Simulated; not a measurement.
**Single-point calculation of Al₃GaN₄**

System: Al₃GaN₄ (R3m, 8 atoms in the cell).
Method: DFT, r2SCAN, plane waves, PAW.

The structure was built on a prototype by a generator; it need not be a known phase. The run did not end well. The geometry comes from this level: r2SCAN.

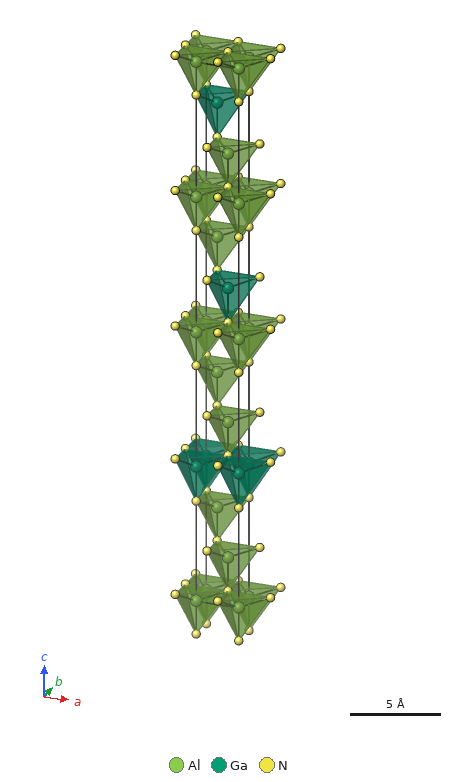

Figure 1. The structure (polyhedral view of the cell 3 times as large as that of the calculation, set on its symmetry axes, seen slightly off an axis; polyhedra are completed across the faces of the cell). An atom can appear more than once, as a periodic image.

## Input
```yaml
crystal:
  lattice:
    - [1.5563381332, 0.8985522402, 10.1680008788]
    - [-1.5563381332, 0.8985522402, 10.1680008788]
    - [0.0, -1.7971044804, 10.1680008788]
  atoms:
    - { symbol: Al, position: [0.999064946, -0.000935054, -0.000935054] }
    - { symbol: Al, position: [0.2500161065, 0.2500161065, 0.2500161065] }
    - { symbol: Al, position: [0.5008046277, 0.5008046277, 0.5008046277] }
    - { symbol: Ga, position: [0.7501246302, 0.7501246302, 0.7501246302] }
    - { symbol: "N", position: [0.3120928137, 0.3120928137, 0.3120928137] }
    - { symbol: "N", position: [0.5628926853, 0.5628926853, 0.5628926853] }
    - { symbol: "N", position: [0.8142368059, 0.8142368059, 0.8142368059] }
    - { symbol: "N", position: [0.0607673846, 0.0607673846, 0.0607673846] }
kpoints:
  mp_grid: { grid: [8, 8, 8] }
hamiltonian:
  xc: r2scan
scf:
  occupations: { method: fixed }
dielectric: {}
```

Hardware: 4 threads of Arm Neoverse V2, 24 GiB of memory available, shared host.

Run as:
```bash
dft run input.yaml --threads 4 --pin off --max-ram 6451MiB --backend cpu --events-out ev --progress --plain --runs-dir out
```

## Output
```
Engine: dft, aarch64-unknown-linux-gnu
Pseudopotentials: kind: paw
Pseudopotential: Al, paw, valence charge 3, recommended cutoff 500 eV (meta_gga), Al.paw
Pseudopotential: Ga, paw, valence charge 13, recommended cutoff 500 eV (meta_gga), Ga.paw
Pseudopotential: N, paw, valence charge 5, recommended cutoff 500 eV (meta_gga), N.paw
Functional definition: r2SCAN
  parameter k0 = 0.174
  parameter k1 = 0.065
  parameter a1 = 4.9479
  exchange = r2scan_x(k0 = k0, k1 = k1, a1 = a1)
  correlation = r2scan_c
Crystal: 8 atoms, lattice volume = 85.317 Å³
Basis set: ecut = 500 eV, 2167 PW (Γ), exchange–correlation on 320×320×320 points (64 copies of the dense FFT grid, shifted against one another)
Bands: 29, of which v1, the nominal top of the filled ones, is band 21 counted from 1 (20 counted from 0)
Symmetry: 6 space group operations
k-points: 150 of 512 (irreducible under 2 space group operations, time reversal used)
Non-local potential: Al, projectors of the file, l = 0: 2, l = 1: 2, l = 2: 1
Non-local potential: Ga, projectors of the file, l = 0: 2, l = 1: 2, l = 2: 3, l = 3: 1
Non-local potential: N, projectors of the file, l = 0: 2, l = 1: 2, l = 2: 1
PAW form: soft (Blöchl's): semilocal exchange-correlation on the pseudo side does not see the compensation charge
PAW frozen core: Al, regenerated for the run's functional (the file was generated under x = pbe(κ = 0.804, μ = 0.2195149727645171), c = pbe(β = 0.06672455060314922))
PAW frozen core: Ga, regenerated for the run's functional (the file was generated under x = pbe(κ = 0.804, μ = 0.2195149727645171), c = pbe(β = 0.06672455060314922))
PAW frozen core: N, regenerated for the run's functional (the file was generated under x = pbe(κ = 0.804, μ = 0.2195149727645171), c = pbe(β = 0.06672455060314922))
PAW one-centre angular grid: Al, 302 points (default); XC on 160 Gauss nodes
PAW one-centre angular grid: Ga, 590 points (default); XC on 160 Gauss nodes
PAW one-centre angular grid: N, 302 points (default); XC on 160 Gauss nodes
Initial density: superposition of atomic densities (neutral atoms: chi_scale 0, normalization atom), corrected by the library's trained network
Initial wavefunctions: pseudopotential atomic-orbital guess
Functional: x = r2scan, c = r2scan; τ floored in thin density (d = 2e-4 eV/Å³)
SCF iter   1: F=—  HF=-6961.414966 eV  |F-HF|=—  |Δ(HF+E_count)|=         —  Δρ=8.60e-3  dr2=5.71e-2  dr2_τ=5.59e-1  ethr=1.77e-3  ⟨swp⟩=4.4  Hψ=17662  notcnv=0  defer=822
preconditioner: auto → Resta (q_TF=auto, 2.424 Å⁻¹)  ε∞=3.7  [insulator: Δε(μ)=3.740 eV  Ē_g=15.889 eV  n_scr=18 (ndim 8)  ℏωp=26.1 eV  f_vac=0.000  ε∞_Penn≈3.7]
SCF iter   2: F=—  HF=-6961.656567 eV  |F-HF|=—  |Δ(HF+E_count)|=   2.42e-1  Δρ=5.23e-3  dr2=2.04e-2  dr2_τ=3.73e-4  ethr=1.36e-4  ⟨swp⟩=3.0  Hψ=9341  notcnv=0  defer=900
SCF iter   3: F=—  HF=-6961.654207 eV  |F-HF|=—  |Δ(HF+E_count)|=   2.36e-3  Δρ=2.59e-3  dr2=2.99e-3  dr2_τ=3.04e-4  ethr=4.87e-5  ⟨swp⟩=2.0  Hψ=6710  notcnv=0  defer=900
SCF iter   4: F=—  HF=-6961.652980 eV  |F-HF|=—  |Δ(HF+E_count)|=   1.23e-3  Δρ=5.08e-4  dr2=1.49e-4  dr2_τ=3.85e-5  ethr=7.13e-6  ⟨swp⟩=2.0  Hψ=7169  notcnv=0  defer=900
SCF iter   5: F=—  HF=-6961.652995 eV  |F-HF|=—  |Δ(HF+E_count)|=   1.54e-5  Δρ=1.85e-4  dr2=2.96e-5  dr2_τ=1.94e-6  ethr=3.56e-7  ⟨swp⟩=2.1  Hψ=6253  notcnv=0  defer=842
SCF iter   6: F=—  HF=-6961.652998 eV  |F-HF|=—  |Δ(HF+E_count)|=   2.98e-6  Δρ=7.92e-5  dr2=4.78e-6  dr2_τ=9.46e-7  ethr=7.06e-8  ⟨swp⟩=2.0  Hψ=6793  notcnv=0  defer=593
SCF iter   7: F=—  HF=-6961.652998 eV  |F-HF|=—  |Δ(HF+E_count)|=   1.75e-7  Δρ=1.96e-5  dr2=2.78e-7  dr2_τ=1.67e-8  ethr=1.14e-8  ⟨swp⟩=2.0  Hψ=5666  notcnv=0  defer=569
SCF iter   8: F=—  HF=-6961.652928 eV  |F-HF|=—  |Δ(HF+E_count)|=   7.00e-5  Δρ=6.26e-6  dr2=3.36e-8  dr2_τ=3.24e-9  ethr=6.62e-10  ⟨swp⟩=2.0  Hψ=7438  notcnv=0  defer=559
SCF iter   9: F=—  HF=-6961.652928 eV  |F-HF|=—  |Δ(HF+E_count)|=   1.10e-9  Δρ=1.90e-6  dr2=2.61e-9  dr2_τ=3.91e-10  ethr=8.01e-11  ⟨swp⟩=2.0  Hψ=6409  notcnv=0  defer=559
SCF iter  10: F=—  HF=-6961.652928 eV  |F-HF|=—  |Δ(HF+E_count)|=  5.55e-11  Δρ=6.06e-7  dr2=3.03e-10  dr2_τ=6.12e-11  ethr=6.22e-12  ⟨swp⟩=2.0  Hψ=6793  notcnv=0  defer=559
SCF iter  11: F=-6961.652928 eV  HF=-6961.652928 eV  |F-HF|=2.73e-12  |Δ(HF+E_count)|=  5.00e-11  Δρ=8.88e-8  dr2=5.61e-12  dr2_τ=4.44e-13  ethr=1.00e-12  ⟨swp⟩=11.4  Hψ=18062  notcnv=0
SCF 1 converged in 11 iterations: F = -6961.652928 eV  dr2 = 5.61e-12
  greatest PAW one-centre occupation: 0.995 electrons in one spin orbital (limit 2), on the Ga atom at site 3 (counted from 0), in its partial waves of l = 2
```

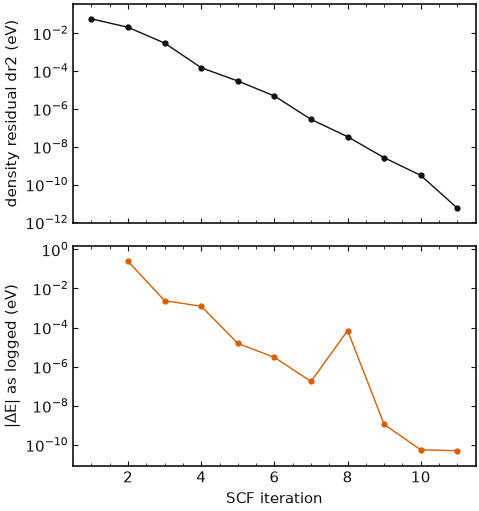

Figure 2. Convergence of the self-consistent field: density residual dr2 and size of the energy change against the SCF iteration. The run ended after 11 iterations.

```
NSCF: frozen V_eff on 5 k-points
DFPT response loops at Γ: preconditioner auto → Resta (q_TF=auto, 2.424 Å⁻¹)  ε∞=4.1 (no band partly filled); β = 1.00, the filter's whole step (`scf.mixing.beta` (0.50) is not read by the response loops at its default; to damp them type it under 1.00, their step now; it binds the ground state too); Broyden in place of MSR1
```

## What the run reported

- outcome: stopped at the time limit
- space group (tolerance 0.01 Å): R3m (160)
- wall time: 4.6 min (CPU time 18 min)
- peak memory: 5.8 GiB

## What went wrong

The run was cut off by its time limit, so the output is incomplete.
